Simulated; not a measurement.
**Bands, cutoff and cost in G0W0 for TeWSe (2H monolayer (Janus))**

Wanted: a G0W0 gap for TeWSe (2H monolayer (Janus)) that is converged in bands and cutoff, or an estimate of the limit.

Method: G0W0 on PBEsol, plane waves, PAW; PAW set soft_1.

## Step 1: Starting point

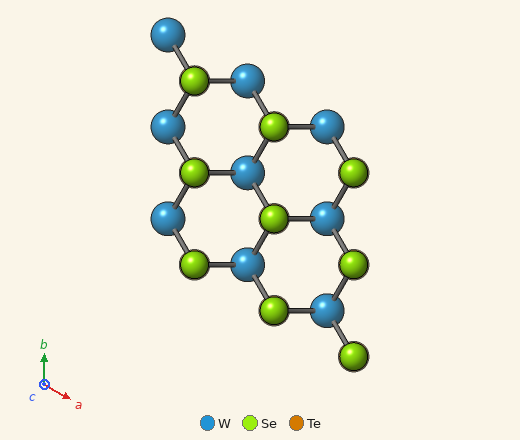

Start, viewed from above; tungsten blue, selenium green, tellurium orange. 3×3×1 cells are drawn.

The cell holds 3 atoms: 1 W, 1 Se and 1 Te. Its edges and angles: a = 3.381 Å, b = 3.381 Å, c = 30.200 Å, α = 90.0°, β = 90.0°, γ = 120.0°. Vacuum lies along c.

The structure was relaxed with PBEsol. The runs that relaxed it are not among those shown. Spin-orbit coupling is left out unless a step names it. The Coulomb interaction is cut off across the vacuum.

## Step 2: 95 empty bands, screening to 27 eV

Now the one-shot GW correction: screening in the RPA, then the self-energy of the levels asked for. This step takes PAW set soft_1 files.

input.yaml reads:

```yaml
crystal:
  lattice:
    - [3.3814410947, 0.0, 0.0]
    - [-1.6907205473, 2.9284138894, 0.0]
    - [0.0, 0.0, 30.2]
  atoms:
    - { symbol: W, position: [0.3333333333, 0.6666666667, 0.5041438532] }
    - { symbol: Se, position: [0.6666666667, 0.3333333333, 0.5577226774] }
    - { symbol: Te, position: [0.6666666667, 0.3333333333, 0.4422773226] }
  periodic: [true, true, false]
kpoints:
  mp_grid: { grid: [6, 6, 1] }
hamiltonian:
  xc: pbesol
  pseudopotentials: { kind: paw, paw: { folder: soft_1 }, xc_functional: pbe }
scf:
  occupations: { method: fixed }
gw:
  n_empty_bands: 95
  ecut_chi: 27.0
  qp_bands: [v2, c2]
  qp_kpoints: band_edges
  screening: { model: contour_deformation }
```

On the command line:

```sh
dft run input.yaml --threads 4 --pin off --max-ram 17510MiB --backend cpu --events-out ev --progress --plain --runs-dir out
```

Numbers of over 12 decimals in the logs are rounded to 6 here.

Output:

```text
Engine: dft, aarch64-unknown-linux-gnu
Pseudopotentials: kind: paw
Pseudopotential: W, paw, valence charge 14, recommended cutoff 420 eV (normal), soft_1/W.paw
Pseudopotential: Se, paw, valence charge 16, recommended cutoff 420 eV (normal), soft_1/Se.paw
Pseudopotential: Te, paw, valence charge 16, recommended cutoff 420 eV (normal), soft_1/Te.paw
Functional definition: PBEsol
  exchange = pbesol_x
  correlation = pbesol_c
Crystal: 3 atoms, lattice volume = 299.048 Å³
Basis set: ecut = 420 eV, 5885 PW (Γ)
Bands: 28, of which v1, the nominal top of the filled ones, is band 23 counted from 1 (22 counted from 0)
Symmetry: 6 space group operations
Space group: P3m1 (ITA 156), of the structure as read, at distance tolerance 6.7e-5 Å
k-points: 7 of 36 (time reversal used)
Non-local potential: W, projectors of the file, l = 0: 3, l = 1: 2, l = 2: 2, l = 3: 1
Non-local potential: Se, projectors of the file, l = 0: 2, l = 1: 2, l = 2: 3, l = 3: 1
Non-local potential: Te, projectors of the file, l = 0: 2, l = 1: 2, l = 2: 2, l = 3: 1
PAW form: soft (Blöchl's): semilocal exchange-correlation on the pseudo side does not see the compensation charge
PAW frozen core: W, regenerated for the run's functional, and the local potential with it (the file was generated under x = pbe(κ = 0.804, μ = 0.219515), c = pbe(β = 0.066725))
PAW frozen core: Se, regenerated for the run's functional, and the local potential with it (the file was generated under x = pbe(κ = 0.804, μ = 0.219515), c = pbe(β = 0.066725))
PAW frozen core: Te, regenerated for the run's functional, and the local potential with it (the file was generated under x = pbe(κ = 0.804, μ = 0.219515), c = pbe(β = 0.066725))
PAW one-centre angular grid: W, 590 points (default); XC on 64 Gauss nodes
PAW one-centre angular grid: Se, 590 points (default); XC on 64 Gauss nodes
PAW one-centre angular grid: Te, 590 points (default); XC on 64 Gauss nodes
Initial density: superposition of atomic densities (neutral atoms: chi_scale 0, normalization atom)
Initial wavefunctions: pseudopotential atomic-orbital guess
Functional: x = pbesol(κ = 0.804, μ = 0.123457), c = pbesol(β = 0.046)
SCF iter   1: F=—  HF=-22584.727456 eV  |F-HF|=—  |Δ(HF+E_count)|=         —  Δρ=1.50e-2  dr2=2.51e0  ethr=3.10e-3  ⟨swp⟩=7.9  Hψ=974  notcnv=0  defer=20
preconditioner: auto → Resta (q_TF=auto, 1.997 Å⁻¹)  ε∞=2.2  [insulator: Δε(μ)=1.303 eV  Ē_g=8.463 eV  n_scr=18 (ndim 8)  ℏωp=9.1 eV  f_vac=0.748  ε∞_Penn≈2.2  vacuum switching on, ρ_ref=5.2e-3 e/Å³]
SCF iter   2: F=—  HF=-22584.683532 eV  |F-HF|=—  |Δ(HF+E_count)|=   4.39e-2  Δρ=1.37e-2  dr2=4.23e0  ethr=3.10e-3  ⟨swp⟩=5.6  Hψ=497  notcnv=0  defer=17
SCF iter   3: F=—  HF=-22584.333310 eV  |F-HF|=—  |Δ(HF+E_count)|=   3.50e-1  Δρ=6.83e-3  dr2=4.83e-1  ethr=3.10e-3  ⟨swp⟩=4.6  Hψ=393  notcnv=0  defer=19
SCF iter   4: F=—  HF=-22584.287677 eV  |F-HF|=—  |Δ(HF+E_count)|=   4.56e-2  Δρ=3.41e-3  dr2=1.08e-1  ethr=1.05e-3  ⟨swp⟩=3.1  Hψ=308  notcnv=0  defer=21
SCF iter   5: F=—  HF=-22584.274507 eV  |F-HF|=—  |Δ(HF+E_count)|=   1.32e-2  Δρ=1.37e-3  dr2=4.47e-3  ethr=2.34e-4  ⟨swp⟩=3.1  Hψ=309  notcnv=0  defer=21
SCF iter   6: F=—  HF=-22584.274472 eV  |F-HF|=—  |Δ(HF+E_count)|=   3.50e-5  Δρ=4.41e-4  dr2=1.04e-3  ethr=9.71e-6  ⟨swp⟩=4.6  Hψ=452  notcnv=0  defer=21
SCF iter   7: F=—  HF=-22584.274499 eV  |F-HF|=—  |Δ(HF+E_count)|=   2.66e-5  Δρ=1.38e-4  dr2=4.88e-5  ethr=2.26e-6  ⟨swp⟩=3.1  Hψ=317  notcnv=0  defer=21
SCF iter   8: F=—  HF=-22584.274530 eV  |F-HF|=—  |Δ(HF+E_count)|=   3.12e-5  Δρ=3.47e-5  dr2=6.47e-6  ethr=1.06e-7  ⟨swp⟩=3.6  Hψ=366  notcnv=0  defer=21
SCF iter   9: F=—  HF=-22584.274535 eV  |F-HF|=—  |Δ(HF+E_count)|=   4.96e-6  Δρ=7.70e-6  dr2=2.62e-7  ethr=1.41e-8  ⟨swp⟩=3.3  Hψ=331  notcnv=0  defer=21
SCF iter  10: F=-22584.274535 eV  HF=-22584.274535 eV  |F-HF|=8.02e-9  |Δ(HF+E_count)|=   2.63e-7  Δρ=2.27e-6  dr2=2.75e-8  ethr=2.17e-10  ⟨swp⟩=18.7  Hψ=1347  notcnv=0
SCF 1 converged in 10 iterations: F = -22584.274535 eV  dr2 = 2.75e-8
  greatest PAW one-centre occupation: 1.000 electrons in one spin orbital (limit 2), on the Se atom at site 1 (counted from 0), in its partial waves of l = 2
NSCF: frozen V_eff on 7 k-points
G₀W₀ screening: q 1/7
[... further progress lines ...]
SCF converged after 10 iterations
Free energy (F): -22584.274535 eV
Harris-Foulkes:  -22584.274535 eV  (|F-HF|=8.02e-9)
Internal energy: -22584.274535 eV  (E = F + TS)
E sigma→0 (E₀):  -22584.274535 eV
Fermi energy:    -4.993992 eV
--- Per-component energies (eV) ---
  E_band       = -1533.244913
  E_kinetic    = 707.612110
  E_local      = -116435.126307  (includes V_loc(G=0)·N_el)
  E_nonlocal   = -305.805017
  E_hartree    = 57837.936810
  E_xc         = -472.538181
  E_vxc        = -424.134403  (∫ρ·V_xc dr)
  E_paw        = -15132.233474  (= ΣΔE_a)
  E_vpaw       = -751.635012  (= ΣTr[D̂ρ^β])
  E_aug_tail   = -0.000125  (compensation charges beyond the density's cutoff)
  E_ewald      = 51214.274528
  E_core_change = 1.605121  (= ΣΔE_core)
  E_smearing   = -0.000000  (= −TS)
  E_closure    = 0.000000  (closes the sum)
  Σ components = -22584.274535   (vs F -22584.274535, Δ=0.00e0)
--- Band table (eV; the first three rows and the last of 7) ---
  k-point 0: bands = [... 19 lower, -7.1727, -5.7776, -5.7776, -5.2554, -1.9872 (-1.9872°), -1.9872 (-1.9872°), -1.1517, -1.1517, ... 1 higher]
  k-point 1: bands = [... 19 lower, -7.0195, -6.2426, -6.1143, -5.4014, -2.8090, -2.3692, -2.1147, -1.1818, ... 1 higher]
  k-point 2: bands = [... 19 lower, -7.4382, -6.8680, -6.0840, -5.7570, -3.1599, -2.7177, -1.7597, -0.7445, ... 1 higher]
  k-point 6: bands = [... 19 lower, -8.4134, -8.2951, -7.0499, -4.9940, -3.4973, -2.5598, -1.6140, -0.2086, ... 1 higher]
  ° read free of the cell's end (the report's vacuum.weakly_bound_levels)
--- G₀W₀: contour deformation, 6 samples at zero and on the imaginary axis and 2 off it, 36 q-points, 95 empty bands' worth ---
  eigenvalues of the whole cell's RPA ε∞ on this k-mesh (on a slab, of 1 + 4πα/V) = 1.1892, 4.7066, 4.7066; static W/v taken at q = 0 is 0.420488
  gw.qp_kpoints: band_edges: 7 of 7 stored k-points solved, in 1 pass; an edge of the gap read off the rows below is read off those points alone
    ik  band        ε_KS         Σx   Σc(E_QP)       V_xc       Z   E_QP_lin       E_QP  E_QP is
     0    22     -5.7776   -19.7592     1.5632   -18.7278  0.7359    -5.2527    -5.2458  root
     0    23     -5.2554   -17.6571     1.3140   -16.6862  0.7330    -4.9152    -4.9123  root
     0    24     -1.9872   -13.7654    -3.2469   -18.1048  0.7313    -0.8218    -0.8948  root
     0    25     -1.9872   -13.7654    -3.2469   -18.1048  0.7313    -0.8218    -0.8948  root
     1    22     -6.1143   -19.3111     1.7603   -18.0274  0.7294    -5.6441    -5.6377  root
     1    23     -5.4014   -18.2473     1.5145   -17.1084  0.7314    -5.0294    -5.0258  root
     1    24     -2.8090   -12.3501    -3.0974   -16.4235  0.7421    -1.7852    -1.8331  root
     1    25     -2.3692   -13.2853    -3.3561   -17.7383  0.7438    -1.2070    -1.2724  root
     2    22     -6.0840   -17.9993     1.7554   -16.5865  0.7207    -5.7453    -5.7414  root
     2    23     -5.7570   -18.3461     1.8046   -16.9221  0.7405    -5.3803    -5.3764  root
     2    24     -3.1599   -13.1366    -3.2427   -17.3842  0.7363    -2.1052    -2.1551  root
     2    25     -2.7177   -14.8717    -3.3154   -19.3100  0.7274    -1.5204    -1.5949  root
     3    22     -5.9077   -17.3083     1.7543   -15.8066  0.7318    -5.6570    -5.6551  root
     3    23     -5.4776   -17.4704     1.8088   -15.9740  0.7507    -5.1677    -5.1652  root
     3    24     -2.7316   -16.2288    -3.6943   -21.1217  0.7175    -1.4398    -1.5330  root
     3    25     -2.6211   -13.3209    -3.6256   -17.9545  0.7241    -1.5501    -1.6131  root
     4    22     -6.2791   -17.5337     2.1236   -15.5923  0.7394    -6.0980    -6.0970  root
     4    23     -5.4658   -18.7743     1.5973   -17.6073  0.7316    -5.0402    -5.0355  root
     4    24     -3.4751   -12.8716    -2.9025   -16.7553  0.7441    -2.4526    -2.4939  root
     4    25     -2.6546   -14.1168    -3.4983   -18.7062  0.7274    -1.4932    -1.5635  root
     5    22     -6.8028   -18.0027     2.4608   -15.6865  0.7231    -6.6592    -6.6582  root
     5    23     -5.3521   -17.8418     1.2881   -16.9751  0.7346    -4.9351    -4.9308  root
     5    24     -3.0730   -13.9492    -3.1814   -18.1626  0.7326    -1.9851    -2.0409  root
     5    25     -2.4814   -15.5305    -3.8616   -20.5641  0.7149    -1.2138    -1.3094  root
     6    22     -7.0499   -18.7288     2.5847   -16.3332  0.7144    -6.8623    -6.8609  root
     6    23     -4.9940   -17.8101     0.8749   -17.4140  0.7350    -4.5200    -4.5152  root
     6    24     -3.4973   -15.1852    -3.1201   -19.4602  0.7314    -2.2754    -2.3424  root
     6    25     -2.5598   -12.7463    -3.3431   -17.0973  0.7401    -1.5014    -1.5520  root
```

It took 29 s on 4 threads of Arm Neoverse V1, shared host; peak memory 1 GiB.

Reading the cycles: dr2 is the Hartree energy of the density residual (eV), the measure of convergence; HF is the Harris–Foulkes estimate of the energy, which meets the free energy F at convergence.

This step gave:

```yaml
bands_summed: 118
plane_waves_in_the_screening_matrix: 115
q_points_in_the_mesh: 36
g0w0_gap_on_the_mesh: 2.021 eV
k_of_the_valence_top: 0.3333, 0.3333, 0
k_of_the_conduction_bottom: 0.1667, 0.1667, 0
starting_gap_on_the_mesh: 1.497 eV
z_at_the_valence_top: 0.7350
z_at_the_conduction_bottom: 0.7441
least_direct_g0w0_gap_on_the_computed_points: 2.173 eV
```

The gap on the mesh goes from 1.50 eV to 2.02 eV, a correction of +0.52 eV, though a band edge has moved to another state.

## Step 3: 269 empty bands, screening to 54 eV

Bands and screening cutoff are moved together, since each hides the error of the other.

Changes to input.yaml since step 2:

```diff
@@ -18,4 +18,4 @@
 gw:
-  n_empty_bands: 95
-  ecut_chi: 27.0
+  n_empty_bands: 269
+  ecut_chi: 54.0
   qp_bands: [v2, c2]
```

Output:

```text
[...]
Crystal: 3 atoms, lattice volume = 299.048 Å³
Basis set: ecut = 420 eV, 5885 PW (Γ)
Bands: 28, of which v1, the nominal top of the filled ones, is band 23 counted from 1 (22 counted from 0)
Symmetry: 6 space group operations
[...]
k-points: 7 of 36 (time reversal used)
[...]
SCF iter   1: F=—  HF=-22584.727456 eV  |F-HF|=—  |Δ(HF+E_count)|=         —  Δρ=1.50e-2  dr2=2.51e0  ethr=3.10e-3  ⟨swp⟩=7.9  Hψ=974  notcnv=0  defer=20
[...]
SCF iter  10: F=-22584.274535 eV  HF=-22584.274535 eV  |F-HF|=8.02e-9  |Δ(HF+E_count)|=   2.63e-7  Δρ=2.27e-6  dr2=2.75e-8  ethr=2.17e-10  ⟨swp⟩=18.7  Hψ=1347  notcnv=0
SCF 1 converged in 10 iterations: F = -22584.274535 eV  dr2 = 2.75e-8
[...]
NSCF: frozen V_eff on 7 k-points
G₀W₀ screening: q 1/7
[... further progress lines ...]
SCF converged after 10 iterations
Free energy (F): -22584.274535 eV
[...]
Internal energy: -22584.274535 eV  (E = F + TS)
E sigma→0 (E₀):  -22584.274535 eV
Fermi energy:    -4.993992 eV
[...]
--- Band table (eV; the first three rows and the last of 7) ---
  k-point 0: bands = [... 19 lower, -7.1727, -5.7776, -5.7776, -5.2554, -1.9872 (-1.9872°), -1.9872 (-1.9872°), -1.1517, -1.1517, ... 1 higher]
  k-point 1: bands = [... 19 lower, -7.0195, -6.2426, -6.1143, -5.4014, -2.8090, -2.3692, -2.1147, -1.1818, ... 1 higher]
  k-point 2: bands = [... 19 lower, -7.4382, -6.8680, -6.0840, -5.7570, -3.1599, -2.7177, -1.7597, -0.7445, ... 1 higher]
  k-point 6: bands = [... 19 lower, -8.4134, -8.2951, -7.0499, -4.9940, -3.4973, -2.5598, -1.6140, -0.2086, ... 1 higher]
  ° read free of the cell's end (the report's vacuum.weakly_bound_levels)
[...]
0    22     -5.7776   -19.7592     1.1637   -18.7278  0.7274    -5.6458    -5.6453  root
     0    23     -5.2554   -17.6571     0.9648   -16.6862  0.7254    -5.2615    -5.2615  root
     0    24     -1.9872   -13.7654    -3.6104   -18.1048  0.7210    -1.2330    -1.2582  root
     0    25     -1.9872   -13.7654    -3.6104   -18.1048  0.7210    -1.2330    -1.2582  root
     1    22     -6.1143   -19.3111     1.3729   -18.0274  0.7209    -6.0254    -6.0251  root
     1    23     -5.4014   -18.2473     1.1542   -17.1084  0.7231    -5.3861    -5.3861  root
     1    24     -2.8090   -12.3501    -3.4330   -16.4235  0.7341    -2.1518    -2.1686  root
     1    25     -2.3692   -13.2853    -3.6988   -17.7383  0.7359    -1.5907    -1.6150  root
[...]
6    22     -7.0499   -18.7288     2.2638   -16.3332  0.7058    -7.1823    -7.1817  root
     6    23     -4.9940   -17.8101     0.4829   -17.4140  0.7262    -4.9073    -4.9071  root
     6    24     -3.4973   -15.1852    -3.5166   -19.4602  0.7213    -2.7182    -2.7389  root
     6    25     -2.5598   -12.7463    -3.6694   -17.0973  0.7327    -1.8595    -1.8783  root
```

Wall time 1.9 min (4 threads); peak memory 2.4 GiB; 7.3 min of CPU time.

This step gave:

| Item | Value |
| --- | --- |
| bands summed | 292 |
| plane waves in the screening matrix | 241 |
| q-points in the mesh | 36 |
| G0W0 gap on the mesh | 2.075 eV |
| k of the valence top | 0.3333, 0.3333, 0 |
| k of the conduction bottom | 0.1667, 0.1667, 0 |
| starting gap on the mesh | 1.497 eV |
| Z at the valence top | 0.7262 |
| Z at the conduction bottom | 0.7362 |
| least direct G0W0 gap on the computed points | 2.168 eV |

Against the run with 6×6×1 mesh, 95 empty bands, screening to 27 eV, PAW set soft_1 files, the gap moves by +0.05 eV.

## Step 4: 579 empty bands, screening to 90 eV

Changes to input.yaml since step 3:

```diff
@@ -17,5 +17,6 @@
   occupations: { method: fixed }
+  convergence: { dr2_threshold: 1.0e-10 }
 gw:
-  n_empty_bands: 269
-  ecut_chi: 54.0
+  n_empty_bands: 579
+  ecut_chi: 90.0
   qp_bands: [v2, c2]
```

Output:

```text
[...]
Crystal: 3 atoms, lattice volume = 299.048 Å³
Basis set: ecut = 420 eV, 5885 PW (Γ)
Bands: 28, of which v1, the nominal top of the filled ones, is band 23 counted from 1 (22 counted from 0)
Symmetry: 6 space group operations
[...]
k-points: 7 of 36 (time reversal used)
[...]
1    25     -2.3688   -13.2853    -3.9217   -17.7383  0.7322    -1.8267    -1.8376  root
[...]
6    22     -7.0495   -18.7288     2.0128   -16.3332  0.7034    -7.4386    -7.4324  root
     6    23     -4.9936   -17.8101     0.2609   -17.4140  0.7223    -5.1292    -5.1288  root
     6    24     -3.4969   -15.1852    -3.7498   -19.4602  0.7158    -2.9628    -2.9717  root
     6    25     -2.5594   -12.7463    -3.8578   -17.0973  0.7293    -2.0575    -2.0664  root
[key lines of the parts left out:]
SCF converged after 14 iterations
Free energy (F): -22584.274535 eV
Fermi energy:    -4.993589 eV
```

It took 8.9 min on 4 threads; peak memory 6.1 GiB; 35 min of CPU time.

This step gave:

```
bands summed                                 : 602
plane waves in the screening matrix          : 605
G0W0 gap on the mesh                         : 2.087 eV
k of the valence top                         : 0.3333, 0.3333, 0
k of the conduction bottom                   : 0.1667, 0.1667, 0
starting gap on the mesh                     : 1.497 eV
least direct G0W0 gap on the computed points : 2.157 eV
```

Against the run with 6×6×1 mesh, 269 empty bands, screening to 54 eV, PAW set soft_1 files, the gap moves by +0.012 eV.

(Continued in part 2 of 2.)

[Paths, hosts, dates, memory and timing lines, banners, echoed tables and standing remarks are left out of the program output.]

[Logs are printed without paths, hosts, clocks, repeated set-up lines and the standing remarks that a program may print on its own settings, such as how far it seeks lower states.]

[Runs of the session that timed out or met a known fault of the program may be left out.]

[Cells called generated may have been cut or substituted from an entry of the Crystallography Open Database or the Materials Project.]

[Hosts, paths, dates, database ids (printed as entryN), source tags and the programs' standing remarks are cut or masked in the printed files.]
